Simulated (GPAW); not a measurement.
## Work function of Mo2NO2 MXene monolayer at several levels

Wanted: work functions and dipole of Mo2NO2 MXene monolayer, with the cost of each level.

Calculated with GPAW 26.7.0; GPAW, PAW setups; layer in a repeated cell with vacuum, relaxation of atoms and in-plane cell, in the first sound run; inputs show where later runs differ.

### Step 1. The starting structure

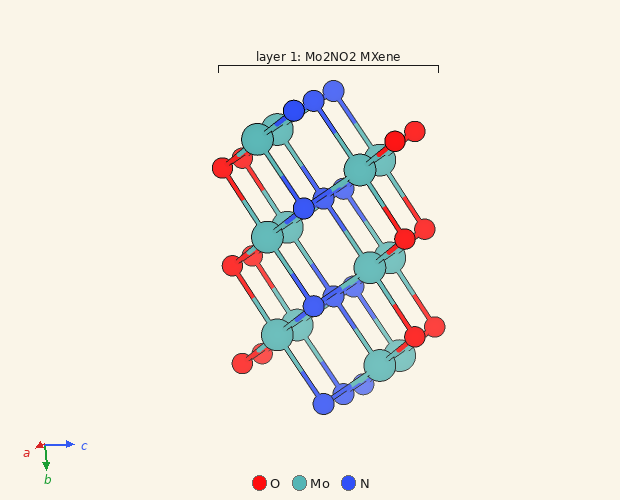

The cell as given, from the side, with the c axis across the page (oxygen red, molybdenum teal, nitrogen blue). 2×3×1 cells are drawn. Some periodic images of atoms are drawn too.

The cell holds 5 atoms: 2 O, 2 Mo and 1 N. Its edges and angles: a = 2.953 Å, b = 2.953 Å, c = 20.592 Å, α = 90.0°, β = 90.0°, γ = 120.0°. Vacuum lies along c.

### Step 2. Relaxation

Forces are removed first; all later runs use this geometry.

File run.py:

```python
import json
import numpy as np
from ase import Atoms
from ase.filters import FrechetCellFilter
from ase.optimize import BFGS
from gpaw import GPAW, PW

slab = Atoms(
    ['O', 'Mo', 'N', 'Mo', 'O'],
    positions=[
        [-0.00000, 1.70505, 8.00000],
        [1.47662, 0.85253, 9.13089],
        [0.00000, 0.00000, 10.29616],
        [-0.00000, 1.70505, 11.46143],
        [1.47662, 0.85253, 12.59232]],
    cell=[[2.95324, 0.0, 0.0], [-1.47662, 2.55758, 0.0], [0.0, 0.0, 20.5923]],
    pbc=[True, True, True])

slab.calc = GPAW(mode=PW(600), xc='PBE', kpts={'size': (12, 12, 1), 'gamma': True},
                 occupations={'name': 'fermi-dirac', 'width': 0.05}, nbands='160%',
                 convergence={'density': 1e-05}, maxiter=200,
                 symmetry={'tolerance': 1e-3}, txt='slab.txt')
result = {}
# The in-plane cell is free; stress needs a cell that repeats along all three vectors
path = []
opt = BFGS(FrechetCellFilter(slab, mask=[1, 1, 0, 0, 0, 1]), maxstep=0.2)
opt.attach(lambda: path.append((slab.get_potential_energy(), slab.positions.tolist(), slab.get_forces().tolist())))
result['relaxed'] = bool(opt.run(fmax=0.02, steps=45))
result['path'] = path
result['cell'] = slab.cell.tolist()
print('in-plane lattice', slab.cell.cellpar().round(4)[[0, 1, 5]])
energy = slab.get_potential_energy()
fermi = slab.calc.get_fermi_level()
v = slab.calc.get_electrostatic_potential().mean((0, 1)) - fermi
n = slab.calc.get_pseudo_density().mean((0, 1))
L = slab.cell[2, 2]
z = np.arange(len(v)) * L / len(v)
low, high = slab.positions[:, 2].min(), slab.positions[:, 2].max()
below, above = np.interp([low - 5.8, high + 5.8], z, v)
slopes = [np.interp(x, z, np.gradient(v, z)) for x in (low - 5.8, high + 5.8)]
eps = np.array([[slab.calc.get_eigenvalues(k, s) for k in range(len(slab.calc.get_ibz_k_points()))]
                for s in range(slab.calc.get_number_of_spins())]) - fermi
top, bottom = eps[eps < 0].max(), eps[eps > 0].min()
dipole = slab.get_dipole_moment()[2]
print(f'energy {energy:.4f} eV, Fermi level {fermi:.4f} eV, dipole {dipole:.5f} e A')
print(f'potential 5.8 A off the faces, from the Fermi level: lower {below:.4f} eV, upper {above:.4f} eV')
print(f'slope of the potential there: lower {slopes[0]:.5f}, upper {slopes[1]:.5f} eV/A')
print(f'nearest levels on the mesh: {top:.4f} and {bottom:.4f} eV')
print('magnetic moment', round(slab.get_magnetic_moment(), 3))
result.update(energy=energy, fermi=fermi, dipole=dipole, below=below, above=above, slopes=slopes, edges=[top, bottom],
              z=z.tolist(), v=v.tolist(), n=n.tolist(), positions=slab.positions.tolist(),
              forces=slab.get_forces(apply_constraint=False).tolist(), moments=slab.get_magnetic_moments().tolist())
json.dump(result, open('result.json', 'w'))
```

Command:

```sh
OMP_NUM_THREADS=1 OPENBLAS_NUM_THREADS=1 python run.py
```

Log:

```text
Step          Energy          fmax
BFGS:    0      -45.582986        1.193368
BFGS:    1      -45.659789        0.929012
BFGS:    2      -45.792537        0.356084
BFGS:    3      -45.809526        0.222183
BFGS:    4      -45.814629        0.094592
BFGS:    5      -45.814463        0.069609
BFGS:    6      -45.812858        0.121962
BFGS:    7      -45.805816        0.365577
BFGS:    8      -45.733649        2.915582
BFGS:    9      -45.612151        3.460834
BFGS:   10      -45.826158        2.428586
BFGS:   11      -45.943986        0.988262
BFGS:   12      -45.975113        0.493645
BFGS:   13      -45.948287        0.309417
BFGS:   14      -45.979772        0.082929
BFGS:   15      -45.974385        0.010835
in-plane lattice [  2.8135   2.8135 120.    ]
energy -45.9609 eV, Fermi level -0.4143 eV, dipole 0.00033 e A
potential 5.8 A off the faces, from the Fermi level: lower 7.0040 eV, upper 7.0025 eV
slope of the potential there: lower 0.00008, upper 0.00072 eV/A
nearest levels on the mesh: -0.0179 and 0.0070 eV
magnetic moment 0.0
```

Elapsed: 22 min, on 1 thread of Arm Neoverse V1, shared host; peak memory 0.41 GiB.

This run has no spin polarisation, although Mo can carry a moment.

This step gave:

```yaml
dipole_along_the_normal: 3.29e-4 e·Å
levels_nearest_the_fermi_level_on_the_mesh: -0.01787, 0.007029 eV from the Fermi level
```

The electrostatic potential energy of an electron (without an applied field's), less the Fermi level, planar mean oscillates, so the rows of the table below give means over windows of 1.8 Å about each position, cut where the curve ends. Its maxima inside the range that stand out by 2 % of the span (Å: eV): 8.0: -8.67, 9.8: -5.96, 10.8: -5.96, 12.6: -8.68. Its minima: 7.6: -12.4, 8.8: -30.5, 10.3: -14.8, 11.8: -30.5, 13.0: -12.4.

The electrostatic potential energy of an electron (without an applied field's), less the Fermi level, planar mean by z; means over each step:

```csv
z (Å),"electrostatic potential energy of an electron (without an applied field's), less the Fermi level, planar mean (eV)"
0.90,7.00
2.70,7.00
4.50,7.00
6.30,6.02
8.10,-15.4
9.90,-12.0
11.70,-18.2
13.50,-0.770
15.30,6.98
17.10,7.00
18.90,7.00
```

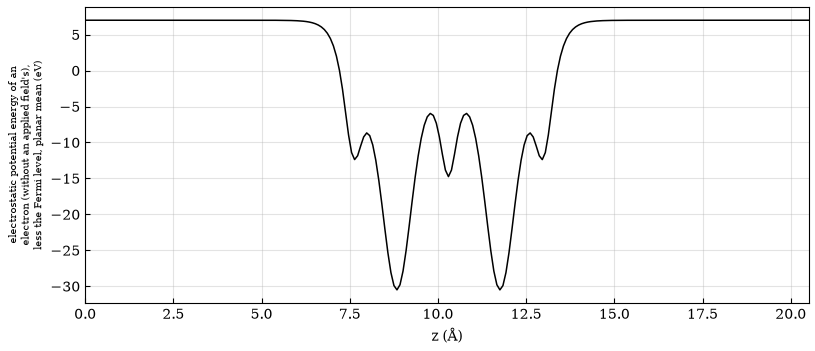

Electrostatic potential energy of an electron (without an applied field's), less the Fermi level, planar mean against z.

The pseudo valence density, planar mean oscillates, so the rows of the table below give means over windows of 1 Å about each position, cut where the curve ends. Its maxima inside the range that stand out by 2 % of the span (Å: e/Å³): 7.6: 1.06, 8.8: 1.98, 10.3: 0.813, 11.8: 1.98, 13.0: 1.06. Its minima: 8.1: 0.767, 9.6: 0.539, 11.0: 0.539, 12.5: 0.767.

Pseudo valence density, planar mean against z; means over each step:

```csv
z (Å),"pseudo valence density, planar mean (e/Å³)"
4,8.0e-6
5,2.3e-4
6,0.00962
7,0.383
8,0.943
9,1.42
10,0.692
11,0.755
12,1.41
13,0.848
14,0.103
15,0.00208
16,5.7e-5
```

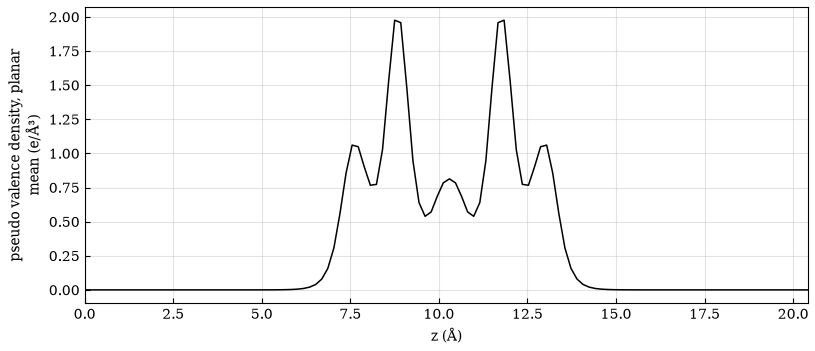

Pseudo valence density, planar mean, plotted against z.

The relaxation lowered the energy of the cell by 0.394 eV (energies extrapolated to zero smearing; the optimiser's log prints free energies). The largest force left on a free atom is 0.011 eV/Å.

### Step 3. The slab's potential

With the geometry fixed, the planar mean of the potential gives the vacuum level on each side.

This step: GPAW, PAW setups; slab in vacuum (GPAW 26.7.0).

The cell differs from the one that the last finished run ended in (c 20.592 → 21.392 Å).

run.py, as its differences from that of step 2:

```diff
@@ -3,4 +3,2 @@
 from ase import Atoms
-from ase.filters import FrechetCellFilter
-from ase.optimize import BFGS
 from gpaw import GPAW, PW
@@ -10,23 +8,16 @@
     positions=[
-        [-0.00000, 1.70505, 8.00000],
-        [1.47662, 0.85253, 9.13089],
-        [0.00000, 0.00000, 10.29616],
-        [-0.00000, 1.70505, 11.46143],
-        [1.47662, 0.85253, 12.59232]],
-    cell=[[2.95324, 0.0, 0.0], [-1.47662, 2.55758, 0.0], [0.0, 0.0, 20.5923]],
-    pbc=[True, True, True])
+        [-0.00000, 1.62434, 8.00000],
+        [1.40673, 0.81218, 9.23244],
+        [0.00000, 0.00000, 10.69614],
+        [-0.00000, 1.62434, 12.15984],
+        [1.40673, 0.81218, 13.39228]],
+    cell=[[2.81345, -0.0, 0.0], [-1.40673, 2.43652, 0.0], [0.0, 0.0, 21.3923]],
+    pbc=[True, True, False])
 
-slab.calc = GPAW(mode=PW(600), xc='PBE', kpts={'size': (12, 12, 1), 'gamma': True},
+slab.calc = GPAW(mode=PW(500), xc='PBE', kpts={'size': (12, 12, 1), 'gamma': True},
                  occupations={'name': 'fermi-dirac', 'width': 0.05}, nbands='160%',
                  convergence={'density': 1e-05}, maxiter=200,
+                 poissonsolver={'dipolelayer': 'xy'},
                  symmetry={'tolerance': 1e-3}, txt='slab.txt')
 result = {}
-# The in-plane cell is free; stress needs a cell that repeats along all three vectors
-path = []
-opt = BFGS(FrechetCellFilter(slab, mask=[1, 1, 0, 0, 0, 1]), maxstep=0.2)
-opt.attach(lambda: path.append((slab.get_potential_energy(), slab.positions.tolist(), slab.get_forces().tolist())))
-result['relaxed'] = bool(opt.run(fmax=0.02, steps=45))
-result['path'] = path
-result['cell'] = slab.cell.tolist()
-print('in-plane lattice', slab.cell.cellpar().round(4)[[0, 1, 5]])
 energy = slab.get_potential_energy()
```

Log:

```text
energy -44.8554 eV, Fermi level -0.6469 eV, dipole -0.00033 e A
potential 5.8 A off the faces, from the Fermi level: lower 6.9886 eV, upper 6.9968 eV
slope of the potential there: lower 0.00084, upper -0.00084 eV/A
nearest levels on the mesh: -0.0191 and 0.0079 eV
magnetic moment 0.0
```

Wall time 48 s (1 thread); peak memory 0.22 GiB.

Numbers from this step:

```yaml
dipole_along_the_normal: -3.32e-4 e·Å
levels_nearest_the_fermi_level_on_the_mesh: -0.01912, 0.007873 eV from the Fermi level
upper_work_function: 6.997 eV
lower_work_function: 6.989 eV
```

The electrostatic potential energy of an electron (without an applied field's), less the Fermi level, planar mean oscillates, so the rows of the table below give means over windows of 1.81 Å about each position, cut where the curve ends. Its maxima inside the range that stand out by 2 % of the span (Å: eV): 8.4: -8.70, 10.2: -6.01, 11.2: -6.01, 13.0: -8.69. Its minima: 8.0: -12.4, 9.3: -30.4, 10.7: -14.8, 12.1: -30.4, 13.4: -12.4.

Table of electrostatic potential energy of an electron (without an applied field's), less the Fermi level, planar mean by z; means over each step:

```csv
z (Å),"electrostatic potential energy of an electron (without an applied field's), less the Fermi level, planar mean (eV)"
0.91,6.99
2.71,6.99
4.52,6.99
6.33,6.74
8.14,-9.01
9.95,-16.1
11.76,-17.6
13.57,-4.00
15.38,6.92
17.20,6.99
19.00,7.00
20.81,7.00
```

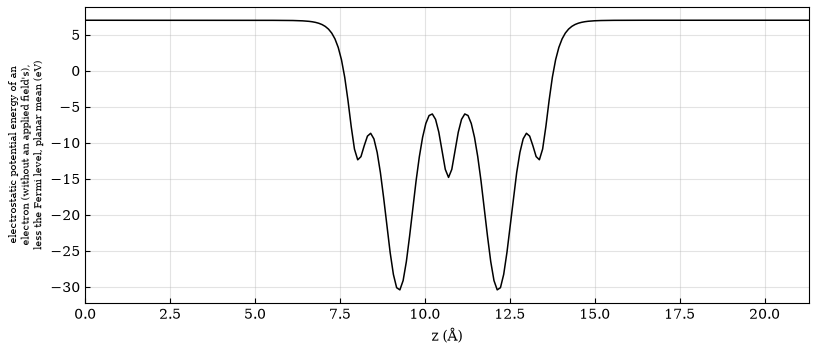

Electrostatic potential energy of an electron (without an applied field's), less the Fermi level, planar mean, plotted against z.

The pseudo valence density, planar mean oscillates, so the rows of the table below give means over windows of 2 Å about each position, cut where the curve ends. Its maxima inside the range that stand out by 2 % of the span (Å: e/Å³): 8.0: 1.08, 9.2: 2.00, 10.7: 0.808, 12.2: 2.00, 13.4: 1.08. Its minima: 8.6: 0.751, 10.1: 0.548, 11.3: 0.548, 12.8: 0.751.

Pseudo valence density, planar mean against z; means over each step:

```csv
z (Å),"pseudo valence density, planar mean (e/Å³)"
4,7.3e-6
6,0.00767
8,0.730
10,1.02
12,1.09
14,0.435
16,7.5e-4
18,2.2e-6
```

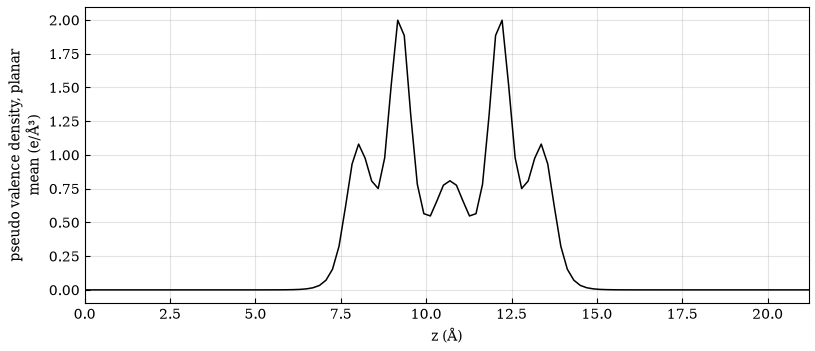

Pseudo valence density, planar mean, plotted against z.

The potential is flat to 8.4e-4 eV/Å where it is read, so the vacuum is wide enough.

### Step 4. Self-consistent run: xc = "LDA"

The same geometry under LDA, to see how far the functional moves the levels against the vacuum.

run.py, as its differences from that of step 3:

```diff
@@ -16,3 +16,3 @@
 
-slab.calc = GPAW(mode=PW(500), xc='PBE', kpts={'size': (12, 12, 1), 'gamma': True},
+slab.calc = GPAW(mode=PW(500), xc='LDA', kpts={'size': (12, 12, 1), 'gamma': True},
                  occupations={'name': 'fermi-dirac', 'width': 0.05}, nbands='160%',
```

Log:

```text
energy -50.3155 eV, Fermi level -0.9768 eV, dipole -0.00033 e A
potential 5.8 A off the faces, from the Fermi level: lower 7.3395 eV, upper 7.3477 eV
slope of the potential there: lower 0.00084, upper -0.00084 eV/A
nearest levels on the mesh: -0.0207 and 0.0043 eV
magnetic moment 0.0
```

Wall time 49 s (1 thread); peak memory 0.22 GiB.

This step gave:

* dipole along the normal: -3.31e-4 e·Å
* levels nearest the Fermi level on the mesh: -0.02071, 0.004282 eV from the Fermi level
* upper work function: 7.348 eV
* lower work function: 7.339 eV

The electrostatic potential energy of an electron (without an applied field's), less the Fermi level, planar mean oscillates, so the rows of the table below give means over windows of 1.81 Å about each position, cut where the curve ends. Its maxima inside the range that stand out by 2 % of the span (Å: eV): 8.4: -8.40, 10.2: -5.73, 11.2: -5.73, 13.0: -8.39. Its minima: 8.0: -12.1, 9.3: -30.2, 10.7: -14.6, 12.1: -30.2, 13.4: -12.1.

Table of electrostatic potential energy of an electron (without an applied field's), less the Fermi level, planar mean by z; means over each step:

```csv
z (Å),"electrostatic potential energy of an electron (without an applied field's), less the Fermi level, planar mean (eV)"
0.91,7.34
2.71,7.34
4.52,7.34
6.33,7.09
8.14,-8.71
9.95,-15.8
11.76,-17.3
13.57,-3.70
15.38,7.27
17.20,7.35
19.00,7.35
20.81,7.35
```

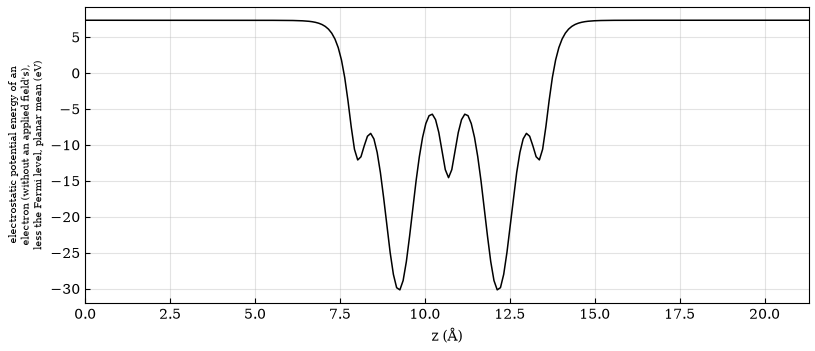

Electrostatic potential energy of an electron (without an applied field's), less the Fermi level, planar mean against z.

The pseudo valence density, planar mean oscillates, so the rows of the table below give means over windows of 2 Å about each position, cut where the curve ends. Its maxima inside the range that stand out by 2 % of the span (Å: e/Å³): 8.0: 1.08, 9.2: 2.00, 10.7: 0.808, 12.2: 2.00, 13.4: 1.08. Its minima: 8.6: 0.754, 10.1: 0.549, 11.3: 0.549, 12.8: 0.754.

The pseudo valence density, planar mean by z; means over each step:

```csv
z (Å),"pseudo valence density, planar mean (e/Å³)"
4,6.6e-6
6,0.00777
8,0.730
10,1.02
12,1.09
14,0.435
16,7.4e-4
18,2.1e-6
```

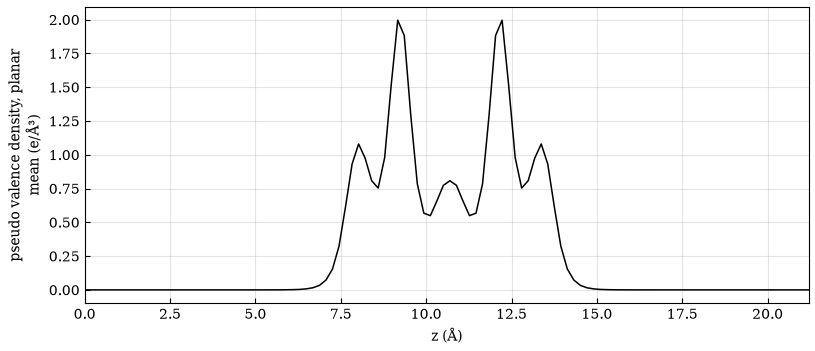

Pseudo valence density, planar mean against z.

Force by atom:

```csv
atom,x (eV/Å),y (eV/Å),z (eV/Å),size
O1,0.00,0.00,1.06,1.06
Mo2,0.00,0.00,-0.26,0.26
N3,0.00,0.00,0.00,0.00
Mo4,0.00,0.00,0.26,0.26
O5,0.00,0.00,-1.06,1.06
```

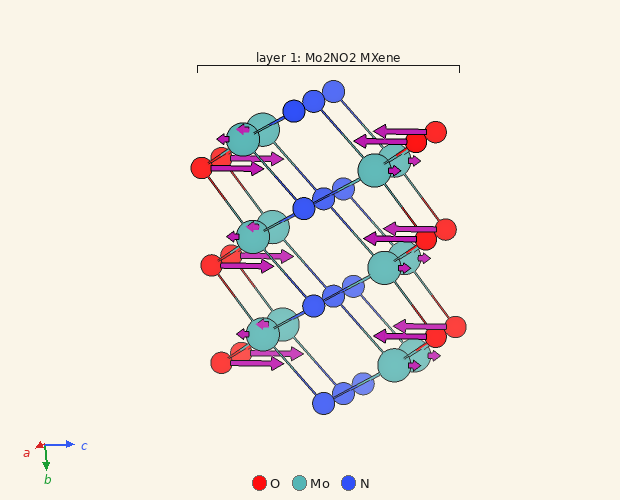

Force as arrows, the longest 1.06 eV/Å. 2×3×1 cells are drawn. Some periodic images of atoms are drawn too.

The upper face's work function is 7.348 eV, against 6.997 eV in the first plane-wave PBE run at this geometry.

### Step 5. Self-consistent run: xc = "vdW-DF2"

The same geometry under vdW-DF2, to see how far the functional moves the levels against the vacuum (the van der Waals functionals take revPBE setups).

run.py, as its differences from that of step 4:

```diff
@@ -16,3 +16,3 @@
 
-slab.calc = GPAW(mode=PW(500), xc='LDA', kpts={'size': (12, 12, 1), 'gamma': True},
+slab.calc = GPAW(mode=PW(500), xc='vdW-DF2', kpts={'size': (12, 12, 1), 'gamma': True},
                  occupations={'name': 'fermi-dirac', 'width': 0.05}, nbands='160%',
```

Log:

```text
energy -238.5927 eV, Fermi level -1.0441 eV, dipole -0.00033 e A
potential 5.8 A off the faces, from the Fermi level: lower 7.5895 eV, upper 7.5977 eV
slope of the potential there: lower 0.00080, upper -0.00080 eV/A
nearest levels on the mesh: -0.0045 and 0.0012 eV
magnetic moment 0.0
```

Run time: 60 s. Hardware: 1 thread; peak memory 0.36 GiB.

Numbers from this step:

| Quantity | Value |
| --- | --- |
| dipole along the normal | -3.32e-4 e·Å |
| levels nearest the Fermi level on the mesh | -0.004467, 0.001246 eV from the Fermi level |
| upper work function | 7.598 eV |
| lower work function | 7.589 eV |

The upper face's work function is 7.598 eV, against 6.997 eV in the first plane-wave PBE run at this geometry.

### Step 6. Self-consistent run: xc = "RPBE"

The same geometry under RPBE, to see how far the functional moves the levels against the vacuum.

run.py, as its differences from that of step 5:

```diff
@@ -16,3 +16,3 @@
 
-slab.calc = GPAW(mode=PW(500), xc='vdW-DF2', kpts={'size': (12, 12, 1), 'gamma': True},
+slab.calc = GPAW(mode=PW(500), xc='RPBE', kpts={'size': (12, 12, 1), 'gamma': True},
                  occupations={'name': 'fermi-dirac', 'width': 0.05}, nbands='160%',
```

Log:

```text
energy -42.4154 eV, Fermi level -0.5246 eV, dipole -0.00033 e A
potential 5.8 A off the faces, from the Fermi level: lower 6.8513 eV, upper 6.8596 eV
slope of the potential there: lower 0.00083, upper -0.00083 eV/A
nearest levels on the mesh: -0.0200 and 0.0091 eV
magnetic moment 0.0
```

The job ended after 50 s (1 thread; peak memory 0.22 GiB).

This step gave:

```
levels nearest the Fermi level on the mesh : -0.02004, 0.009089 eV from the Fermi level
upper work function                        : 6.860 eV
lower work function                        : 6.851 eV
```

The upper face's work function is 6.860 eV, against 6.997 eV in the first plane-wave PBE run at this geometry.

[end of part 1 of 2]

[Logs are printed without paths, hosts, clocks, repeated set-up lines and the standing remarks that a program may print on its own settings, such as how far it seeks lower states.]

[Hosts, paths, dates, database ids (printed as entryN), source tags and the programs' standing remarks are cut or masked in the printed files.]
